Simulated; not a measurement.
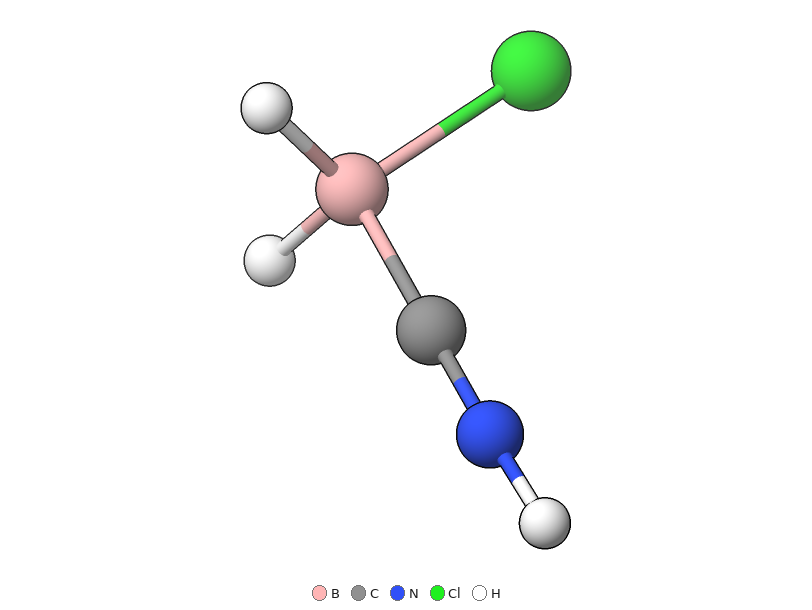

Starting geometry of the run.

Input:

```yaml
crystal:
  periodic: [false, false, false]
  atoms:
    - {symbol: B, position_ang: [-0.487265, 0.684043, -0.489747]}
    - {symbol: C, position_ang: [0.239858, -0.365757, 0.401747]}
    - {symbol: N, position_ang: [0.778219, -1.142934, 1.058606]}
    - {symbol: Cl, position_ang: [0.069768, 0.331092, -2.222142]}
    - {symbol: H, position_ang: [-1.667091, 0.494394, -0.314373]}
    - {symbol: H, position_ang: [-0.129460, 1.761541, -0.077982]}
    - {symbol: H, position_ang: [1.257271, -1.830479, 1.598090]}
basis:
  gaussian: {orbitals: "6-31G*"}
hamiltonian: {xc: {name: revPBE}, dispersion: d3bjatm}
md: {timestep: 0.5 fs, n_steps: 50, ensemble: nvt_langevin, temperature: 1500, initial_velocities: maxwell_boltzmann, friction: 0.01, seed: 195}
```

Command:

```sh
dft run in.yaml --threads 2 --pin off --events-out ev --progress --plain --max-ram 4352MiB
```

Output (its end):

```
mean field -15770.27727402 eV, -579.5470003422 hartree, gradient 1.6e-5 eV, S^2 0.000000; 1 other end points of the search recorded, 0 dependent functions left out
the calculation of the forces begins
reference -15770.27730641 eV, -579.5470015325 hartree; 19, 19 occupied and 51, 51 virtual orbitals, 843 factors
md step    50: t =    25.00 fs  T =   930.2 K  F+E_penalty+E_count = -15770.60706744 eV  E_kin = 0.841621 eV  (27 SCF iters, 3 dispersion substeps)
Total energy: -15770.60709983 eV, -579.5591212175 hartree
Atom 0 at    -0.249470     1.001714    -0.520998 Å, force     0.512931    -2.110449     1.145507 eV/Å
Atom 1 at     0.362347    -0.277140     0.373691 Å, force     2.173652    -4.432972     1.692239 eV/Å
Atom 2 at     0.785186    -1.343730     0.846202 Å, force    -1.044187     2.940660    -1.108206 eV/Å
Atom 3 at     0.049170     0.197726    -2.191313 Å, force    -0.572379     0.130491    -0.325357 eV/Å
Atom 4 at    -1.310441     1.039542     0.080156 Å, force    -0.403299     0.403017    -0.770680 eV/Å
Atom 5 at     0.523797     1.868679    -0.372692 Å, force     0.364178     0.981640     0.281259 eV/Å
Atom 6 at     1.223508    -2.243910     1.230343 Å, force    -1.030897     2.087612    -0.914763 eV/Å
Dipole moment:     0.360301    -0.723508     0.827282 e Å
```

The calculation finished and met its thresholds.

Cost: the run behind this (7 atoms in its input) took 40 s (wall time) on 2 threads of Arm Neoverse V2. The host was shared, and the program was a development build.
